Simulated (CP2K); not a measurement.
# Inner-shell spectrum of fluorobenzene, part 2 of 3

Wanted: line positions and strengths at the C K edge of fluorobenzene.

CP2K 2026.2; core excitations of fluorobenzene by linear-response TDDFT with core-valence separation.

So far. Step 2 (Relaxing the start structure): The optimisation converged. Bond lengths (Å): F1–C2 1.370, C2–C3 1.391, C2–C7 1.392, C3–C4 1.399, C4–C5 1.399, C5–C6 1.398, C6–C7 1.399, C–H 1.089.

### 4. GW2X correction, C K edge

Level of this step: core excitations by linear-response TDDFT with core-valence separation, all-electron GAPW, PBEh(45%), GW2X correction of the core level (CP2K).

Changed: GW2X switched on. The orbitals of the earlier run with this functional and basis are copied in, so most of the SCF is skipped.

File run.inp:

```
&GLOBAL
  PROJECT mol
  RUN_TYPE ENERGY
  PRINT_LEVEL LOW
  PREFERRED_DIAG_LIBRARY SCALAPACK
&END GLOBAL
&FORCE_EVAL
  &DFT
    BASIS_SET_FILE_NAME EMSL_BASIS_SETS
    POTENTIAL_FILE_NAME POTENTIAL
    AUTO_BASIS RI_XAS MEDIUM
    CHARGE 0
    &MGRID
      CUTOFF 300
      REL_CUTOFF 50
      NGRIDS 5
    &END MGRID
    &QS
      METHOD GAPW
    &END QS
    &POISSON
      PERIODIC NONE
      PSOLVER WAVELET
    &END POISSON
    &SCF
      SCF_GUESS RESTART
      EPS_SCF 1.0E-07
      MAX_SCF 60
    &END SCF
    &XC
      &XC_FUNCTIONAL
        &HYB_GGA_XC_PBEH
          _BETA 0.45
        &END HYB_GGA_XC_PBEH
      &END XC_FUNCTIONAL
      &HF
        FRACTION 0.45
        &MEMORY
          MAX_MEMORY 6000
        &END MEMORY
      &END HF
    &END XC
    &XAS_TDP
      &DONOR_STATES
        DEFINE_EXCITED BY_INDEX
        ATOM_LIST 2 3 4 5
        STATE_TYPES 1s 1s 1s 1s
        N_SEARCH 7
        LOCALIZE
      &END DONOR_STATES
      TAMM_DANCOFF T
      N_EXCITED 30
      GRID C 150 200
      &KERNEL
        RI_REGION 3
        &XC_FUNCTIONAL
          &HYB_GGA_XC_PBEH
            _BETA 0.45
          &END HYB_GGA_XC_PBEH
        &END XC_FUNCTIONAL
        &EXACT_EXCHANGE
          FRACTION 0.45
        &END EXACT_EXCHANGE
      &END KERNEL
      &GW2X
      &END GW2X
    &END XAS_TDP
    &LOCALIZE
    &END LOCALIZE
  &END DFT
  &SUBSYS
    &CELL
      ABC 13 13 13
      PERIODIC NONE
    &END CELL
    &TOPOLOGY
      &CENTER_COORDINATES
      &END CENTER_COORDINATES
    &END TOPOLOGY
    &COORD
      F     2.483114    1.092671    0.128911
      C     1.230690    0.540119    0.062789
      C     0.128260    1.388549    0.041027
      C    -1.147284    0.818780   -0.026161
      C    -1.300735   -0.570862   -0.070467
      C    -0.173130   -1.397625   -0.043783
      C     1.111074   -0.846086    0.023581
      H     0.275864    2.466584    0.078313
      H    -2.023766    1.466307   -0.041437
      H    -2.297058   -1.007716   -0.125411
      H    -0.290104   -2.480899   -0.073963
      H     2.003075   -1.469823    0.046602
    &END COORD
    &KIND F
      BASIS_SET aug-cc-pVDZ
      POTENTIAL ALL
    &END KIND
    &KIND C
      BASIS_SET aug-cc-pVDZ
      POTENTIAL ALL
    &END KIND
    &KIND H
      BASIS_SET aug-cc-pVDZ
      POTENTIAL ALL
    &END KIND
  &END SUBSYS
&END FORCE_EVAL
```

Command:

```
OMP_NUM_THREADS=4 cp2k.psmp -i run.inp -o run.out
```

Numbers of over 12 decimals in the logs are rounded to 6 here.

Log:

```text
 [... SCF ...]
 Total energy:                                              -331.176418
 [...]
  # Start of calculations for donor state of type 1s for atom   3 of kind C
    The following localized MO(s) have been associated with the donor state(s)
    based on the overlap with the components of a minimal STO basis:
                                             Spin   MO index     overlap(sum)
                                                1          6          0.97989
    The next best overlap for spin 1 is 0.00000 for MO with index    1
    Mulliken population analysis retricted to the associated MO(s) yields:
                                                  Spin  MO index     charge
                                                     1         6      0.978
    - GW2X correction for donor MO with spin  1 and MO index    6:
                             iteration                convergence (eV)
                                     1                       11.137119
                                     2                        2.145783
                                     3                        0.030403
                                     4                        0.000005
      Final GW2X shift for this donor MO (eV):   5.791589
    Calculations done:
    First singlet XAS excitation energy (eV):                287.343474
    Ionization potentials for XPS (GW2X):                    292.203831
  # Start of calculations for donor state of type 1s for atom   4 of kind C
    The following localized MO(s) have been associated with the donor state(s)
    based on the overlap with the components of a minimal STO basis:
                                             Spin   MO index     overlap(sum)
                                                1          4          0.97879
    The next best overlap for spin 1 is 0.00000 for MO with index    1
    Mulliken population analysis retricted to the associated MO(s) yields:
                                                  Spin  MO index     charge
                                                     1         4      0.977
    - GW2X correction for donor MO with spin  1 and MO index    4:
                             iteration                convergence (eV)
[...]
Final GW2X shift for this donor MO (eV):   5.779250
    Calculations done:
    First singlet XAS excitation energy (eV):                287.215974
    Ionization potentials for XPS (GW2X):                    292.278868
  # Computing the RI 3-center Exchange integrals for batch    2(/   2) of 2 atoms of kind: C
  # Start of calculations for donor state of type 1s for atom   2 of kind C
    The following localized MO(s) have been associated with the donor state(s)
    based on the overlap with the components of a minimal STO basis:
                                             Spin   MO index     overlap(sum)
                                                1          2          0.98532
    The next best overlap for spin 1 is 0.00000 for MO with index    1
    Mulliken population analysis retricted to the associated MO(s) yields:
                                                  Spin  MO index     charge
                                                     1         2      0.985
    - GW2X correction for donor MO with spin  1 and MO index    2:
                             iteration                convergence (eV)
[...]
Final GW2X shift for this donor MO (eV):   5.802431
    Calculations done:
    First singlet XAS excitation energy (eV):                289.395157
    Ionization potentials for XPS (GW2X):                    294.351085
  # Start of calculations for donor state of type 1s for atom   5 of kind C
    The following localized MO(s) have been associated with the donor state(s)
    based on the overlap with the components of a minimal STO basis:
                                             Spin   MO index     overlap(sum)
                                                1          7          0.97727
    The next best overlap for spin 1 is 0.00000 for MO with index    1
    Mulliken population analysis retricted to the associated MO(s) yields:
                                                  Spin  MO index     charge
                                                     1         7      0.976
    - GW2X correction for donor MO with spin  1 and MO index    7:
                             iteration                convergence (eV)
[...]
3                        0.030692
                                     4                        0.000006
      Final GW2X shift for this donor MO (eV):   5.803734
    Calculations done:
    First singlet XAS excitation energy (eV):                287.373437
    Ionization potentials for XPS (GW2X):                    292.100218
  !===========================================================================!
  !     End of TDDFPT driven X-rays absorption spectroscopy calculations      !
  !===========================================================================!
 ENERGY| Total FORCE_EVAL ( QS ) energy [hartree]           -329.575380
```

Wall time 29 s (4 threads of Arm Neoverse V1, shared host); peak memory 2.5 GiB.

The closing ENERGY line (-329.575 Ha) differs from the SCF total energy (-331.176 Ha); it is printed after the GW2X step and isn't used here.

Against PBEh(45%) in aug-cc-pVDZ, the leading lines move by +5.80 eV (C2, to 289.39), +5.79 eV (C3, to 287.34), +5.78 eV (C4, to 287.22) and +5.80 eV (C5, to 287.37).

```tsv
atom	GW2X shift (eV)	core ionisation energy (eV)	leading line (eV)	term value (eV)
C2	5.80	294.35	289.39	4.96
C3	5.79	292.20	287.34	4.86
C4	5.78	292.28	287.22	5.06
C5	5.80	292.10	287.37	4.73
```

### 5. Another functional, C K edge

Changed: functional from PBEh(45%) to PBE0.

File run.inp:

```
&GLOBAL
  PROJECT mol
  RUN_TYPE ENERGY
  PRINT_LEVEL LOW
  PREFERRED_DIAG_LIBRARY SCALAPACK
&END GLOBAL
&FORCE_EVAL
  &DFT
    BASIS_SET_FILE_NAME EMSL_BASIS_SETS
    POTENTIAL_FILE_NAME POTENTIAL
    AUTO_BASIS RI_XAS MEDIUM
    CHARGE 0
    &MGRID
      CUTOFF 300
      REL_CUTOFF 50
      NGRIDS 5
    &END MGRID
    &QS
      METHOD GAPW
    &END QS
    &POISSON
      PERIODIC NONE
      PSOLVER WAVELET
    &END POISSON
    &SCF
      SCF_GUESS ATOMIC
      EPS_SCF 1.0E-07
      MAX_SCF 60
    &END SCF
    &XC
      &XC_FUNCTIONAL
        &HYB_GGA_XC_PBEH
        &END HYB_GGA_XC_PBEH
      &END XC_FUNCTIONAL
      &HF
        FRACTION 0.25
        &MEMORY
          MAX_MEMORY 6000
        &END MEMORY
      &END HF
    &END XC
    &XAS_TDP
      &DONOR_STATES
        DEFINE_EXCITED BY_INDEX
        ATOM_LIST 2 3 4 5
        STATE_TYPES 1s 1s 1s 1s
        N_SEARCH 7
        LOCALIZE
      &END DONOR_STATES
      TAMM_DANCOFF T
      N_EXCITED 30
      GRID C 150 200
      &KERNEL
        RI_REGION 3
        &XC_FUNCTIONAL
          &HYB_GGA_XC_PBEH
          &END HYB_GGA_XC_PBEH
        &END XC_FUNCTIONAL
        &EXACT_EXCHANGE
          FRACTION 0.25
        &END EXACT_EXCHANGE
      &END KERNEL
    &END XAS_TDP
    &LOCALIZE
    &END LOCALIZE
  &END DFT
  &SUBSYS
    &CELL
      ABC 13 13 13
      PERIODIC NONE
    &END CELL
    &TOPOLOGY
      &CENTER_COORDINATES
      &END CENTER_COORDINATES
    &END TOPOLOGY
    &COORD
      F     2.483114    1.092671    0.128911
      C     1.230690    0.540119    0.062789
      C     0.128260    1.388549    0.041027
      C    -1.147284    0.818780   -0.026161
      C    -1.300735   -0.570862   -0.070467
      C    -0.173130   -1.397625   -0.043783
      C     1.111074   -0.846086    0.023581
      H     0.275864    2.466584    0.078313
      H    -2.023766    1.466307   -0.041437
      H    -2.297058   -1.007716   -0.125411
      H    -0.290104   -2.480899   -0.073963
      H     2.003075   -1.469823    0.046602
    &END COORD
    &KIND F
      BASIS_SET aug-cc-pVDZ
      POTENTIAL ALL
    &END KIND
    &KIND C
      BASIS_SET aug-cc-pVDZ
      POTENTIAL ALL
    &END KIND
    &KIND H
      BASIS_SET aug-cc-pVDZ
      POTENTIAL ALL
    &END KIND
  &END SUBSYS
&END FORCE_EVAL
```

Log:

```text
 [... SCF ...]
 Total energy:                                              -331.153270
 [...]
  # Start of calculations for donor state of type 1s for atom   3 of kind C
    The following localized MO(s) have been associated with the donor state(s)
    based on the overlap with the components of a minimal STO basis:
                                             Spin   MO index     overlap(sum)
                                                1          6          0.97572
[...]
Mulliken population analysis retricted to the associated MO(s) yields:
                                                  Spin  MO index     charge
                                                     1         7      0.970
    Calculations done:
    First singlet XAS excitation energy (eV):                275.957499
  !===========================================================================!
  !     End of TDDFPT driven X-rays absorption spectroscopy calculations      !
  !===========================================================================!
 ENERGY| Total FORCE_EVAL ( QS ) energy [hartree]           -331.153270
```

The job ended after 64 s (4 threads; peak memory 2.4 GiB; 3.2 min of CPU time).

Against PBEh(45%) in aug-cc-pVDZ, the leading lines move by -5.50 eV (C2, to 278.09), -5.67 eV (C3, to 275.88), -5.58 eV (C4, to 275.86) and -5.61 eV (C5, to 275.96); the strength of C2's goes from 0.0607 to 0.0468. The next line of C2 over the strength cut lies 2.04 eV higher, against 2.56.

### 6. Another basis, C K edge

Changed: basis from aug-cc-pVDZ to 6-311G**.

File run.inp:

```
&GLOBAL
  PROJECT mol
  RUN_TYPE ENERGY
  PRINT_LEVEL LOW
  PREFERRED_DIAG_LIBRARY SCALAPACK
&END GLOBAL
&FORCE_EVAL
  &DFT
    BASIS_SET_FILE_NAME EMSL_BASIS_SETS
    POTENTIAL_FILE_NAME POTENTIAL
    AUTO_BASIS RI_XAS MEDIUM
    CHARGE 0
    &MGRID
      CUTOFF 300
      REL_CUTOFF 50
      NGRIDS 5
    &END MGRID
    &QS
      METHOD GAPW
    &END QS
    &POISSON
      PERIODIC NONE
      PSOLVER WAVELET
    &END POISSON
    &SCF
      SCF_GUESS ATOMIC
      EPS_SCF 1.0E-07
      MAX_SCF 60
    &END SCF
    &XC
      &XC_FUNCTIONAL
        &HYB_GGA_XC_PBEH
          _BETA 0.45
        &END HYB_GGA_XC_PBEH
      &END XC_FUNCTIONAL
      &HF
        FRACTION 0.45
        &MEMORY
          MAX_MEMORY 6000
        &END MEMORY
      &END HF
    &END XC
    &XAS_TDP
      &DONOR_STATES
        DEFINE_EXCITED BY_INDEX
        ATOM_LIST 2 3 4 5
        STATE_TYPES 1s 1s 1s 1s
        N_SEARCH 7
        LOCALIZE
      &END DONOR_STATES
      TAMM_DANCOFF T
      N_EXCITED 30
      GRID C 150 200
      &KERNEL
        RI_REGION 3
        &XC_FUNCTIONAL
          &HYB_GGA_XC_PBEH
            _BETA 0.45
          &END HYB_GGA_XC_PBEH
        &END XC_FUNCTIONAL
        &EXACT_EXCHANGE
          FRACTION 0.45
        &END EXACT_EXCHANGE
      &END KERNEL
    &END XAS_TDP
    &LOCALIZE
    &END LOCALIZE
  &END DFT
  &SUBSYS
    &CELL
      ABC 13 13 13
      PERIODIC NONE
    &END CELL
    &TOPOLOGY
      &CENTER_COORDINATES
      &END CENTER_COORDINATES
    &END TOPOLOGY
    &COORD
      F     2.483114    1.092671    0.128911
      C     1.230690    0.540119    0.062789
      C     0.128260    1.388549    0.041027
      C    -1.147284    0.818780   -0.026161
      C    -1.300735   -0.570862   -0.070467
      C    -0.173130   -1.397625   -0.043783
      C     1.111074   -0.846086    0.023581
      H     0.275864    2.466584    0.078313
      H    -2.023766    1.466307   -0.041437
      H    -2.297058   -1.007716   -0.125411
      H    -0.290104   -2.480899   -0.073963
      H     2.003075   -1.469823    0.046602
    &END COORD
    &KIND F
      BASIS_SET 6-311G**
      POTENTIAL ALL
    &END KIND
    &KIND C
      BASIS_SET 6-311G**
      POTENTIAL ALL
    &END KIND
    &KIND H
      BASIS_SET 6-311G**
      POTENTIAL ALL
    &END KIND
  &END SUBSYS
&END FORCE_EVAL
```

Log:

```text
 [... SCF ...]
 Total energy:                                              -331.212243
 [...]
  # Start of calculations for donor state of type 1s for atom   3 of kind C
    The following localized MO(s) have been associated with the donor state(s)
    based on the overlap with the components of a minimal STO basis:
                                             Spin   MO index     overlap(sum)
                                                1          6          0.99913
[...]
Mulliken population analysis retricted to the associated MO(s) yields:
                                                  Spin  MO index     charge
                                                     1         7      1.000
    Calculations done:
    First singlet XAS excitation energy (eV):                281.332491
  !===========================================================================!
  !     End of TDDFPT driven X-rays absorption spectroscopy calculations      !
  !===========================================================================!
 ENERGY| Total FORCE_EVAL ( QS ) energy [hartree]           -331.212243
```

Wall time 40 s (4 threads); peak memory 1.6 GiB.

Against PBEh(45%) in aug-cc-pVDZ, the leading lines move by -0.25 eV (C2, to 283.34), -0.24 eV (C3, to 281.31), -0.26 eV (C4, to 281.18) and -0.24 eV (C5, to 281.33); the strength of C2's goes from 0.0607 to 0.0633. The next line of C2 over the strength cut lies 2.77 eV higher, against 2.56.

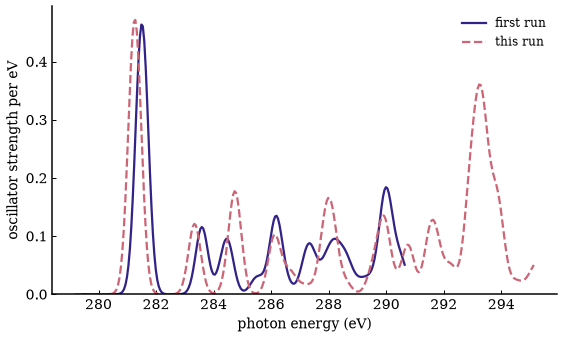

This run beside the first.

(Continued in part 3 of 3.)

[Banner, clock and machine lines of the logs are left out without a mark of their own.]

[Logs are printed without paths, hosts, clocks, repeated set-up lines and the standing remarks that a program may print on its own settings, such as how far it seeks lower states.]

[Hosts, paths, dates, database ids (printed as entryN), source tags and the programs' standing remarks are cut or masked in the printed files.]
